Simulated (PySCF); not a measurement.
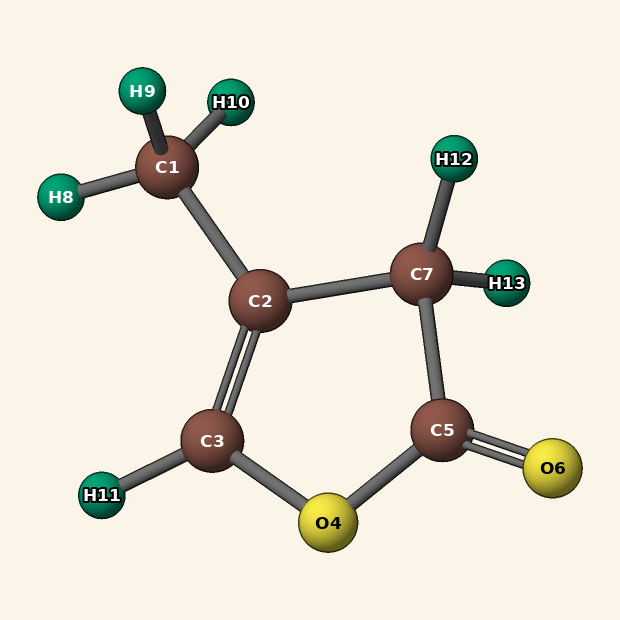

The questions are on isotropic NMR shieldings of the C atoms. Geometry: a distorted geometry made from a computed GFN2-xTB structure, not a minimum. Level of theory: GIAO PBE0/pcSseg-1 NMR shielding, non-relativistic, gas phase (PySCF 2.14.0).

Give the isotropic NMR shieldings of the C atoms atom by atom.

```csv
atom,σ (ppm)
C1,162.6
C2,51.5
C3,36.7
C5,5.4
C7,131.1
```

The PBE0/pcSseg-1 NMR shielding run behind this (13 atoms in its input) took 14 s of wall time on one thread of Arm Neoverse V1, with a peak memory of 0.7 GiB. The host was shared with other jobs, which can slow a run.
